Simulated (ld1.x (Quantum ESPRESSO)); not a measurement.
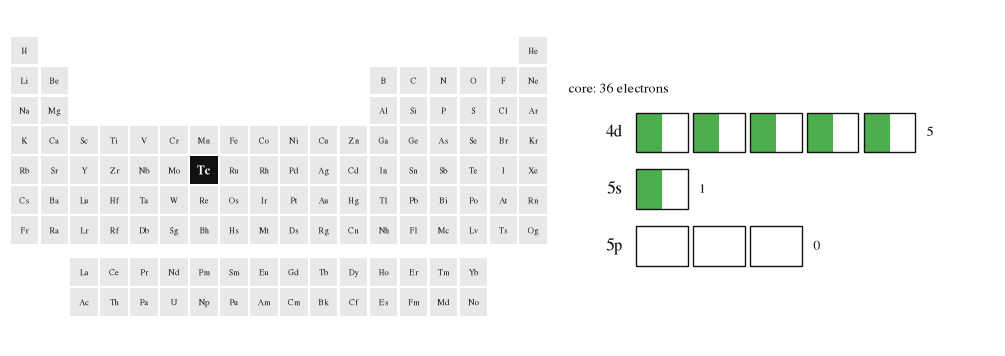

**Figure 1.** Left, the place of technetium in the periodic table; right, the valence shells of the reference configuration: a box for each of the 2l + 1 orbitals, shaded by the share of the shell that is filled, with the electron count at the right.

Tc: pseudopotential generation (part 1 of 2)

System: technetium (Tc, Z = 43), core [Kr], reference valence 4d5 5s1 5p0 (an ion of charge +1), valence charge 7.
Method: TM potential, PBEsol, fully relativistic, made with ld1.x (Quantum ESPRESSO) 7.5.

**Input file**
```
 &input
   title='Tc', zed=43., rel=2, dft='PBESOL', iswitch=3,
   config='[Kr] 4d5 5s1 5p0', rel_dist='average',
   nld=5, rlderiv=2.85, eminld=-3.0, emaxld=5.0, deld=0.02
 /
 &inputp
   pseudotype=2, tm=.true., lloc=-1, rcloc=1.40,
   nlcc=.true.,
   file_pseudopw='Tc.UPF', file_wfcaegen='ae.wfc', file_wfcncgen='nc.wfc', file_beta='beta', file_chi='chi'
 /
3
5S  1  0   1.00   0.00  2.60  2.60  0.0
5P  2  1   0.00   0.00  2.30  2.30  0.0
4D  3  2   5.00   0.00  1.85  1.85  0.0
 &test
   configts(1)='4d5 5s1 5p0'
 /
```

**Input of the test run**
```
 &input
   title='Tc', zed=43., rel=2, dft='PBESOL', iswitch=2,
   config='[Kr] 4d5 5s1 5p0', rel_dist='average'
 /
 &test
   file_pseudo='Tc.UPF', nconf=8,
   configts(1)='4d5 5s1 5p0',
   configts(2)='4d5 5s2 5p0',
   configts(3)='4d5 5s0 5p0',
   configts(4)='4d4 5s0 5p0',
   configts(5)='4d5 5s1.5 5p0',
   configts(6)='4d3 5s0 5p0',
   configts(7)='4d6 5s0 5p0',
   configts(8)='4d5 5s0 5p1'
 /
```

Hardware: 1 CPU thread, shared host.

Launched with:
```bash
ld1.x < Tc.in > Tc.out
```

**Output**
```
     Program LD1 v.7.5
     --------------------------- All-electron run ----------------------------

     Tc
     dirac relativistic calculation

     atomic number is 43.00
     dft =PBESOL   lsd =0 sic =0 latt =0  beta=0.20 tr2=1.0E-14
     Exchange-correlation= PBESOL
                           (   1   4  10   8   0   0   0)
     mesh =1231 r(mesh) = 100.86670 a.u. xmin = -7.00 dx = 0.01250
     1 Ry =  13.60569312 eV, c = 137.03599908

     n l j   nl                  e(Ry)          e(Ha)          e(eV)
     Spin orbit split results
     1 0 0.5 1S 1( 2.00)     -1532.6770      -766.3385    -20853.1331
     2 0 0.5 2S 1( 2.00)      -219.1117      -109.5559     -2981.1672
     2 1 0.5 2P 1( 2.00)      -202.1256      -101.0628     -2750.0593
     2 1 1.5 2P 1( 4.00)      -193.4423       -96.7211     -2631.9163
     3 0 0.5 3S 1( 2.00)       -38.6078       -19.3039      -525.2854
     3 1 0.5 3P 1( 2.00)       -32.0812       -16.0406      -436.4869
     3 1 1.5 3P 1( 4.00)       -30.6287       -15.3144      -416.7249
     4 0 0.5 4S 1( 2.00)        -5.9427        -2.9714       -80.8549
     4 1 0.5 4P 1( 2.00)        -4.0349        -2.0175       -54.8980
     4 1 1.5 4P 1( 4.00)        -3.8174        -1.9087       -51.9387
     3 2 1.5 3D 1( 4.00)       -19.0732        -9.5366      -259.5047
     3 2 2.5 3D 1( 6.00)       -18.7939        -9.3970      -255.7045
     4 2 1.5 4D 1( 2.00)        -1.0505        -0.5252       -14.2926
     4 2 2.5 4D 1( 3.00)        -1.0287        -0.5144       -13.9966
     5 0 0.5 5S 1( 1.00)        -0.8400        -0.4200       -11.4285
     5 1 0.5 5P 1( 0.00)        -0.5143        -0.2571        -6.9973
     5 1 1.5 5P 1( 0.00)        -0.4971        -0.2485        -6.7631
     Averaged results
     1 0     1S 1( 2.00)     -1532.6770      -766.3385    -20853.1331
     2 0     2S 1( 2.00)      -219.1117      -109.5559     -2981.1672
     2 1     2P 1( 6.00)      -196.3367       -98.1684     -2671.2973
     3 0     3S 1( 2.00)       -38.6078       -19.3039      -525.2854
     3 1     3P 1( 6.00)       -31.1129       -15.5564      -423.3123
     4 0     4S 1( 2.00)        -5.9427        -2.9714       -80.8549
     4 1     4P 1( 6.00)        -3.8899        -1.9450       -52.9251
     3 2     3D 1(10.00)       -18.9057        -9.4528      -257.2246
     4 2     4D 1( 5.00)        -1.0374        -0.5187       -14.1150
     5 0     5S 1( 1.00)        -0.8400        -0.4200       -11.4285
     5 1     5P 1( 0.00)        -0.5028        -0.2514        -6.8411

     final scf error:  1.4E-15 reached in  28 iterations

     Etot =   -8567.442744 Ry,   -4283.721372 Ha, -116565.996828 eV

     Ekin =    8898.913537 Ry,    4449.456769 Ha,  121075.886719 eV
     Encl =  -20685.063481 Ry,  -10342.531740 Ha, -281434.625949 eV
     Eh   =    3470.697684 Ry,    1735.348842 Ha,   47221.247609 eV
     Exc  =    -251.990485 Ry,    -125.995242 Ha,   -3428.505206 eV

     normalization and overlap integrals

     s(1S/1S) =  1.000000  <r> =   0.0343  <r2> =    0.0016  r(max) =   0.0224
     s(2S/2S) =  1.000000  <r> =   0.1493  <r2> =    0.0263  r(max) =   0.1257
     s(2P/2P) =  1.000000  <r> =   0.1271  <r2> =    0.0198  r(max) =   0.0979
     s(2P/2P) =  1.000000  <r> =   0.1318  <r2> =    0.0212  r(max) =   0.1017
     s(3S/3S) =  1.000000  <r> =   0.4155  <r2> =    0.1978  r(max) =   0.3730
     s(3P/3P) =  1.000000  <r> =   0.4093  <r2> =    0.1951  r(max) =   0.3593
     s(3P/3P) =  1.000000  <r> =   0.4199  <r2> =    0.2051  r(max) =   0.3684
     s(4S/4S) =  1.000000  <r> =   1.0578  <r2> =    1.2685  r(max) =   0.9525
     s(4P/4P) =  1.000000  <r> =   1.1520  <r2> =    1.5212  r(max) =   1.0013
     s(4P/4P) =  1.000000  <r> =   1.1823  <r2> =    1.6027  r(max) =   1.0266
     s(3D/3D) =  1.000000  <r> =   0.3971  <r2> =    0.1894  r(max) =   0.3092
     s(3D/3D) =  1.000000  <r> =   0.4006  <r2> =    0.1926  r(max) =   0.3131
     s(4D/4D) =  1.000000  <r> =   1.6606  <r2> =    3.3373  r(max) =   1.2697
     s(4D/4D) =  1.000000  <r> =   1.6793  <r2> =    3.4143  r(max) =   1.2697
     s(5S/5S) =  1.000000  <r> =   3.0176  <r2> =   10.3091  r(max) =   2.6216
     s(5P/5P) =  1.000000  <r> =   3.7530  <r2> =   16.0560  r(max) =   3.1623
     s(5P/5P) =  1.000000  <r> =   3.8466  <r2> =   16.8557  r(max) =   3.2424

     ------------------------ End of All-electron run ------------------------

     --------------------- Generating NC pseudopotential ---------------------

      Generating local potential from pseudized AE potential:
      Matching radius rcloc =   1.4000

      Local pseudo, rcloc= 1.403 Estimated cut-off energy=    12.46 Ry

      Computing core charge for nlcc:

       r > 1.30 : true rho core
       r < 1.30 : rho core = a sin(br)/r    a=   8.64  b=   1.93

      Integrated core pseudo-charge :   8.56

     Fully relativistic calculation: |psi|^2

     Wfc 5S LC norm =  0.99995564 SC norm =  0.00004182 missing  0.00000254

     Wfc 5P LC norm =  0.99997146 SC norm =  0.00002828 missing  0.00000026

     Wfc 5P LC norm =  0.99997271 SC norm =  0.00002304 missing  0.00000425

     Wfc 4D LC norm =  0.99985929 SC norm =  0.00014066 missing  0.00000005

     Wfc 4D LC norm =  0.99986205 SC norm =  0.00013663 missing  0.00000133

      Wfc   5S  rcut= 2.622  Using Troullier-Martins method

      Wfc   5P  rcut= 2.314  Using Troullier-Martins method

      Wfc   5P  rcut= 2.314  Using Troullier-Martins method

      Wfc   4D  rcut= 1.847  Using Troullier-Martins method

      Wfc   4D  rcut= 1.847  Using Troullier-Martins method

     ------------------- End of pseudopotential generation -------------------

     --------------------------- All-electron run ----------------------------

     Tc
     dirac relativistic calculation

     atomic number is 43.00
     dft =PBESOL   lsd =0 sic =0 latt =0  beta=0.20 tr2=1.0E-14
     Exchange-correlation= PBESOL
                           (   1   4  10   8   0   0   0)
     mesh =1231 r(mesh) = 100.86670 a.u. xmin = -7.00 dx = 0.01250
     1 Ry =  13.60569312 eV, c = 137.03599908

     n l j   nl                  e(Ry)          e(Ha)          e(eV)
     Spin orbit split results
     1 0 0.5 1S 1( 2.00)     -1532.6770      -766.3385    -20853.1331
     2 0 0.5 2S 1( 2.00)      -219.1117      -109.5559     -2981.1672
     2 1 0.5 2P 1( 2.00)      -202.1256      -101.0628     -2750.0593
     2 1 1.5 2P 1( 4.00)      -193.4423       -96.7211     -2631.9163
     3 0 0.5 3S 1( 2.00)       -38.6078       -19.3039      -525.2854
     3 1 0.5 3P 1( 2.00)       -32.0812       -16.0406      -436.4869
     3 1 1.5 3P 1( 4.00)       -30.6287       -15.3144      -416.7249
     4 0 0.5 4S 1( 2.00)        -5.9427        -2.9714       -80.8549
     4 1 0.5 4P 1( 2.00)        -4.0349        -2.0175       -54.8980
     4 1 1.5 4P 1( 4.00)        -3.8174        -1.9087       -51.9387
     3 2 1.5 3D 1( 4.00)       -19.0732        -9.5366      -259.5047
     3 2 2.5 3D 1( 6.00)       -18.7939        -9.3970      -255.7045
     4 2 1.5 4D 1( 2.00)        -1.0505        -0.5252       -14.2926
     4 2 2.5 4D 1( 3.00)        -1.0287        -0.5144       -13.9966
     5 0 0.5 5S 1( 1.00)        -0.8400        -0.4200       -11.4285
     5 1 0.5 5P 1( 0.00)        -0.5143        -0.2571        -6.9973
     5 1 1.5 5P 1( 0.00)        -0.4971        -0.2485        -6.7631
     Averaged results
     1 0     1S 1( 2.00)     -1532.6770      -766.3385    -20853.1331
     2 0     2S 1( 2.00)      -219.1117      -109.5559     -2981.1672
     2 1     2P 1( 6.00)      -196.3367       -98.1684     -2671.2973
     3 0     3S 1( 2.00)       -38.6078       -19.3039      -525.2854
     3 1     3P 1( 6.00)       -31.1129       -15.5564      -423.3123
     4 0     4S 1( 2.00)        -5.9427        -2.9714       -80.8549
     4 1     4P 1( 6.00)        -3.8899        -1.9450       -52.9251
     3 2     3D 1(10.00)       -18.9057        -9.4528      -257.2246
     4 2     4D 1( 5.00)        -1.0374        -0.5187       -14.1150
     5 0     5S 1( 1.00)        -0.8400        -0.4200       -11.4285
     5 1     5P 1( 0.00)        -0.5028        -0.2514        -6.8411

     final scf error:  1.4E-15 reached in  28 iterations

     Etot =   -8567.442744 Ry,   -4283.721372 Ha, -116565.996828 eV

     Ekin =    8898.913537 Ry,    4449.456769 Ha,  121075.886719 eV
     Encl =  -20685.063481 Ry,  -10342.531740 Ha, -281434.625949 eV
     Eh   =    3470.697684 Ry,    1735.348842 Ha,   47221.247609 eV
     Exc  =    -251.990485 Ry,    -125.995242 Ha,   -3428.505206 eV

     normalization and overlap integrals

     s(1S/1S) =  1.000000  <r> =   0.0343  <r2> =    0.0016  r(max) =   0.0224
     s(2S/2S) =  1.000000  <r> =   0.1493  <r2> =    0.0263  r(max) =   0.1257
     s(2P/2P) =  1.000000  <r> =   0.1271  <r2> =    0.0198  r(max) =   0.0979
     s(2P/2P) =  1.000000  <r> =   0.1318  <r2> =    0.0212  r(max) =   0.1017
     s(3S/3S) =  1.000000  <r> =   0.4155  <r2> =    0.1978  r(max) =   0.3730
     s(3P/3P) =  1.000000  <r> =   0.4093  <r2> =    0.1951  r(max) =   0.3593
     s(3P/3P) =  1.000000  <r> =   0.4199  <r2> =    0.2051  r(max) =   0.3684
     s(4S/4S) =  1.000000  <r> =   1.0578  <r2> =    1.2685  r(max) =   0.9525
     s(4P/4P) =  1.000000  <r> =   1.1520  <r2> =    1.5212  r(max) =   1.0013
     s(4P/4P) =  1.000000  <r> =   1.1823  <r2> =    1.6027  r(max) =   1.0266
     s(3D/3D) =  1.000000  <r> =   0.3971  <r2> =    0.1894  r(max) =   0.3092
     s(3D/3D) =  1.000000  <r> =   0.4006  <r2> =    0.1926  r(max) =   0.3131
     s(4D/4D) =  1.000000  <r> =   1.6606  <r2> =    3.3373  r(max) =   1.2697
     s(4D/4D) =  1.000000  <r> =   1.6793  <r2> =    3.4143  r(max) =   1.2697
     s(5S/5S) =  1.000000  <r> =   3.0176  <r2> =   10.3091  r(max) =   2.6216
     s(5P/5P) =  1.000000  <r> =   3.7530  <r2> =   16.0560  r(max) =   3.1623
     s(5P/5P) =  1.000000  <r> =   3.8466  <r2> =   16.8557  r(max) =   3.2424

     ------------------------ End of All-electron run ------------------------

     Computing logarithmic derivative in   2.84360
     Computing logarithmic derivative in   2.84360
     Computing the partial wave expansion
     R is outside the sphere for l=    0 j= 0.50
     R is outside the sphere for l=    1 j= 0.50
     R is outside the sphere for l=    1 j= 1.50
     R is outside the sphere for l=    2 j= 1.50
     R is outside the sphere for l=    2 j= 2.50

     ---------------------- Testing the pseudopotential ----------------------

     Tc
     dirac relativistic calculation

     atomic number is 43.00   valence charge is  7.00
     dft =PBESOL   lsd =0 sic =0 latt =0  beta=0.20 tr2=1.0E-14
     mesh =1231 r(mesh) = 100.86670 xmin = -7.00 dx = 0.01250

     n l  j  nl             e AE (Ry)       e PS (Ry)    De AE-PS (Ry)
     3 2 1.5 4D   1( 2.00)       -1.05049       -1.05048       -0.00001
     3 2 2.5 4D   1( 3.00)       -1.02873       -1.02874        0.00001
     1 0 0.5 5S   1( 1.00)       -0.83998       -0.83998        0.00000
     2 1 0.5 5P   1( 0.00)       -0.51429       -0.51428       -0.00001
     2 1 1.5 5P   1( 0.00)       -0.49708       -0.49708       -0.00000

     eps = 4.7E-15  iter =  7

     Etot =   -8567.442744 Ry,   -4283.721372 Ha, -116565.996828 eV
     Etotps =   -33.764845 Ry,     -16.882422 Ha,    -459.394116 eV

     Ekin =      23.243501 Ry,      11.621751 Ha,     316.243945 eV
     Encl =     -58.106040 Ry,     -29.053020 Ha,    -790.572944 eV
     Ehrt =      17.368551 Ry,       8.684275 Ha,     236.311174 eV
     Ecxc =     -17.657715 Ry,      -8.828857 Ha,    -240.245448 eV
     (Ecc =     -10.981441 Ry,      -5.490721 Ha,    -149.410121 eV)
     Epseu=       1.386857 Ry,       0.693429 Ha,      18.869157 eV

     ---------------------- End of pseudopotential test ----------------------
```

**Output of the test run (extracts)**
```
     ---------------------- Testing the pseudopotential ----------------------

     Tc
     dirac relativistic calculation

     atomic number is 43.00   valence charge is  7.00
     dft =PBESOL   lsd =0 sic =0 latt =0  beta=0.20 tr2=1.0E-14
     mesh =1231 r(mesh) = 100.86670 xmin = -7.00 dx = 0.01250

     n l  j  nl             e AE (Ry)       e PS (Ry)    De AE-PS (Ry)
     3 2 1.5 4D   1( 2.00)       -1.05049       -1.05048       -0.00001
     3 2 2.5 4D   1( 3.00)       -1.02873       -1.02874        0.00001
     1 0 0.5 5S   1( 1.00)       -0.83998       -0.83998        0.00000
     2 1 0.5 5P   1( 0.00)       -0.51429       -0.51428       -0.00001
     2 1 1.5 5P   1( 0.00)       -0.49708       -0.49708       -0.00000

     eps = 5.0E-15  iter =  7

     Etot =   -8567.442744 Ry,   -4283.721372 Ha, -116565.996828 eV
     Etotps =   -33.764845 Ry,     -16.882422 Ha,    -459.394116 eV

     Ekin =      23.243501 Ry,      11.621751 Ha,     316.243944 eV
     Encl =     -58.106040 Ry,     -29.053020 Ha,    -790.572944 eV
     Ehrt =      17.368551 Ry,       8.684275 Ha,     236.311174 eV
     Ecxc =     -17.657715 Ry,      -8.828857 Ha,    -240.245448 eV
     (Ecc =     -10.981441 Ry,      -5.490721 Ha,    -149.410121 eV)
     Epseu=       1.386857 Ry,       0.693429 Ha,      18.869157 eV

     ---------------------- End of pseudopotential test ----------------------

     ---------------------- Testing the pseudopotential ----------------------

     Tc
     dirac relativistic calculation

     atomic number is 43.00   valence charge is  7.00
     dft =PBESOL   lsd =0 sic =0 latt =0  beta=0.20 tr2=1.0E-14
     mesh =1231 r(mesh) = 100.86670 xmin = -7.00 dx = 0.01250

     n l  j  nl             e AE (Ry)       e PS (Ry)    De AE-PS (Ry)
     3 2 1.5 4D   1( 2.00)       -0.50295       -0.50629        0.00335
     3 2 2.5 4D   1( 3.00)       -0.48191       -0.48516        0.00325
     1 0 0.5 5S   1( 2.00)       -0.37344       -0.37290       -0.00054
     2 1 0.5 5P   1( 0.00)       -0.10834       -0.10821       -0.00013
     2 1 1.5 5P   1( 0.00)       -0.09813       -0.09807       -0.00006

     eps = 4.7E-16  iter =  9

     Etot =   -8568.045153 Ry,   -4284.022577 Ha, -116574.193019 eV
     Etotps =   -34.366892 Ry,     -17.183446 Ha,    -467.585386 eV
     dEtot_ae =      -0.602409 Ry
     dEtot_ps =      -0.602047 Ry,   Delta E=      -0.000362 Ry

     Ekin =      22.826533 Ry,      11.413267 Ha,     310.570805 eV
     Encl =     -61.757510 Ry,     -30.878755 Ha,    -840.253723 eV
     Ehrt =      20.911309 Ry,      10.455655 Ha,     284.512859 eV
     Ecxc =     -18.001098 Ry,      -9.000549 Ha,    -244.917410 eV
     (Ecc =     -10.981441 Ry,      -5.490721 Ha,    -149.410121 eV)
     Epseu=       1.653873 Ry,       0.826936 Ha,      22.502082 eV

     ---------------------- End of pseudopotential test ----------------------

     ---------------------- Testing the pseudopotential ----------------------

     Tc
     dirac relativistic calculation

     atomic number is 43.00   valence charge is  7.00
     dft =PBESOL   lsd =0 sic =0 latt =0  beta=0.20 tr2=1.0E-14
     mesh =1231 r(mesh) = 100.86670 xmin = -7.00 dx = 0.01250

     n l  j  nl             e AE (Ry)       e PS (Ry)    De AE-PS (Ry)
     3 2 1.5 4D   1( 2.00)       -1.66656       -1.66431       -0.00225
     3 2 2.5 4D   1( 3.00)       -1.64383       -1.64171       -0.00212
     1 0 0.5 5S   1( 0.00)       -1.34698       -1.34982        0.00284
     2 1 0.5 5P   1( 0.00)       -0.96809       -0.96986        0.00177
     2 1 1.5 5P   1( 0.00)       -0.94425       -0.94583        0.00158

     eps = 2.6E-17  iter =  7

     Etot =   -8566.352000 Ry,   -4283.176000 Ha, -116551.156494 eV
     Etotps =   -32.672994 Ry,     -16.336497 Ha,    -444.538725 eV
     dEtot_ae =       1.090744 Ry
     dEtot_ps =       1.091851 Ry,   Delta E=      -0.001107 Ry

     Ekin =      23.745990 Ry,      11.872995 Ha,     323.080651 eV
     Encl =     -53.947355 Ry,     -26.973677 Ha,    -733.991151 eV
     Ehrt =      13.923723 Ry,       6.961861 Ha,     189.441898 eV
     Ecxc =     -17.296660 Ry,      -8.648330 Ha,    -235.333051 eV
     (Ecc =     -10.981441 Ry,      -5.490721 Ha,    -149.410121 eV)
     Epseu=       0.901309 Ry,       0.450654 Ha,      12.262927 eV

     ---------------------- End of pseudopotential test ----------------------

     ---------------------- Testing the pseudopotential ----------------------

     Tc
     dirac relativistic calculation

     atomic number is 43.00   valence charge is  7.00
     dft =PBESOL   lsd =0 sic =0 latt =0  beta=0.20 tr2=1.0E-14
     mesh =1231 r(mesh) = 100.86670 xmin = -7.00 dx = 0.01250

     n l  j  nl             e AE (Ry)       e PS (Ry)    De AE-PS (Ry)
     3 2 1.5 4D   1( 1.60)       -2.59715       -2.61827        0.02112  !
     3 2 2.5 4D   1( 2.40)       -2.57150       -2.59244        0.02094  !
     1 0 0.5 5S   1( 0.00)       -2.02947       -2.13971        0.11023  !
     2 1 0.5 5P   1( 0.00)       -1.57974       -1.58145        0.00171
     2 1 1.5 5P   1( 0.00)       -1.54654       -1.54803        0.00149

     eps = 5.0E-18  iter =  7

     Etot =   -8564.243521 Ry,   -4282.121760 Ha, -116522.469173 eV
     Etotps =   -30.556655 Ry,     -15.278328 Ha,    -415.744474 eV
     dEtot_ae =       3.199224 Ry
     dEtot_ps =       3.208190 Ry,   Delta E=      -0.008966 Ry

     Ekin =      20.986340 Ry,      10.493170 Ha,     285.533703 eV
     Encl =     -45.569614 Ry,     -22.784807 Ha,    -620.006178 eV
     Ehrt =       9.500840 Ry,       4.750420 Ha,     129.265517 eV
     Ecxc =     -16.302076 Ry,      -8.151038 Ha,    -221.801042 eV
     (Ecc =     -10.981441 Ry,      -5.490721 Ha,    -149.410121 eV)
     Epseu=       0.827854 Ry,       0.413927 Ha,      11.263526 eV

     ---------------------- End of pseudopotential test ----------------------

     ---------------------- Testing the pseudopotential ----------------------

     Tc
     dirac relativistic calculation

     atomic number is 43.00   valence charge is  7.00
     dft =PBESOL   lsd =0 sic =0 latt =0  beta=0.20 tr2=1.0E-14
     mesh =1231 r(mesh) = 100.86670 xmin = -7.00 dx = 0.01250

     n l  j  nl             e AE (Ry)       e PS (Ry)    De AE-PS (Ry)
     3 2 1.5 4D   1( 2.00)       -0.76682       -0.76853        0.00171
     3 2 2.5 4D   1( 3.00)       -0.74545       -0.74712        0.00167
     1 0 0.5 5S   1( 1.50)       -0.60027       -0.59986       -0.00041
     2 1 0.5 5P   1( 0.00)       -0.30321       -0.30305       -0.00016
     2 1 1.5 5P   1( 0.00)       -0.28935       -0.28924       -0.00011

     eps = 7.5E-15  iter =  8

     Etot =   -8567.802349 Ry,   -4283.901175 Ha, -116570.889500 eV
     Etotps =   -34.124328 Ry,     -17.062164 Ha,    -464.285130 eV
     dEtot_ae =      -0.359605 Ry
     dEtot_ps =      -0.359483 Ry,   Delta E=      -0.000122 Ry

     Ekin =      23.024418 Ry,      11.512209 Ha,     313.263162 eV
     Encl =     -60.000667 Ry,     -30.000333 Ha,    -816.350656 eV
     Ehrt =      19.142177 Ry,       9.571088 Ha,     260.442583 eV
     Ecxc =     -17.833708 Ry,      -8.916854 Ha,    -242.639959 eV
     (Ecc =     -10.981441 Ry,      -5.490721 Ha,    -149.410121 eV)
     Epseu=       1.543452 Ry,       0.771726 Ha,      20.999740 eV
```

(Continued in part 2.) Outcome of the run: generated, with a ghost state.

Cost: the run behind this took 1.7 s (wall time) on one thread (processor not recorded).
